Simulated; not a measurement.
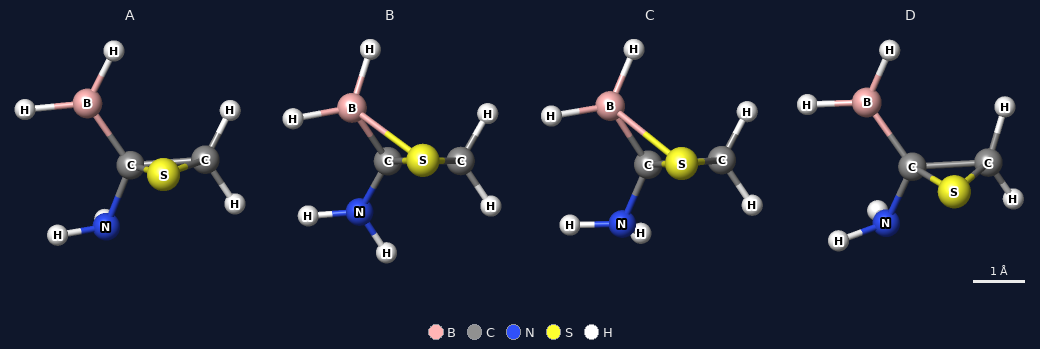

4 geometries from one relaxation of C2H6BNS, in shuffled order. Style: ball-and-stick. Shown from a free direction.

The run was meant to prepare an end point of a later path (inversion) calculation, from a guessed geometry; whether the relaxed structure still is that end point isn't judged here.

All numbers below come from an electronic-structure code, RKS B3LYP/def2-SVP. (no spin polarisation; force threshold 0.015 eV/Å; at most 40 steps)

Q: Put them in the order of the run, from the start to the converged end.

A: D, A, C, B. They are steps 0, 4, 8, 20, at +133.0 kJ/mol, +71.3 kJ/mol, +39.9 kJ/mol relative to the last. Over 16 accepted moves (20 points after the start) the energy falls by 133.0 kJ/mol. The largest force component goes from 4.1 to 0.011 eV/Å. The line search rejected the trial steps at points 7, 11, 14, 16 of the run, counted from 0. An H atom moves most after the best rigid fit: 1.05 Å. Largest moves by element: H 1.05 Å, S 0.66 Å, B 0.47 Å, C 0.44 Å, N 0.44 Å. Near-neighbour distances that change, for instance: B–S 2.890 → 2.073 Å, C–S 1.842 → 2.175 Å, C–N 1.430 → 1.328 Å, H–N 1.088 → 1.015 Å. Among the angles between lasting bonds that change: B–C–S 116.3° → 64.8°, N–C–S 112.9° → 128.1°, B–C–C 122.3° → 107.1°.

The B3LYP/def2-SVP relaxation behind this (11 atoms in its input) took 37 s of wall time on 2 threads of Intel Xeon Platinum 8581C (Emerald Rapids), with a peak memory of 0.24 GiB. Command: `dft run input.yaml --threads 2 --pin off --max-ram 3072MiB --backend cpu --events-out ev --progress --plain --runs-dir out`. The host was shared, so the time is rough. The program was a development build.
